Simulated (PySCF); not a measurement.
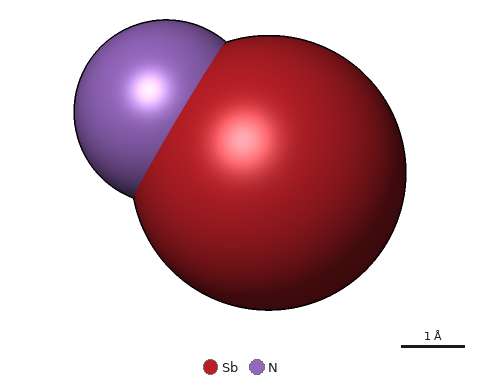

A diatomic species, drawn at its PW91/def2-TZVPPD (UKS) bond length. Charge +1, doublet. Singly occupied orbitals: π↑. Program: PySCF 2.14.0; Sb def2-TZVPPD with ECP28, N def2-TZVPPD; scalar-relativistic core potentials.

Give the equilibrium distance, the harmonic wavenumber and the dissociation energy to ground-configuration atoms with B2PLYP/def2-TZVPPD (UKS); CCSD/def2-TZVPPD (ROHF); MN15/def2-TZVPPD (UKS); PBE0/def2-TZVPPD (UKS); PW91/def2-TZVPPD (UKS); r2SCAN/def2-TZVPPD (UKS).

The species is SbN(+).

```csv
level,r_e (Å),ω_e (cm⁻¹),D_e (eV)
B2PLYP/def2-TZVPPD (UKS),1.903,626,2.21
CCSD/def2-TZVPPD (ROHF),1.902,779,1.79
MN15/def2-TZVPPD (UKS),1.891,730,2.28
PBE0/def2-TZVPPD (UKS),1.909,683,2.33
PW91/def2-TZVPPD (UKS),1.920,761,3.13
r2SCAN/def2-TZVPPD (UKS),1.913,707,2.45
```

The determinant isn't a pure spin state (⟨S²⟩ up to 1.27).
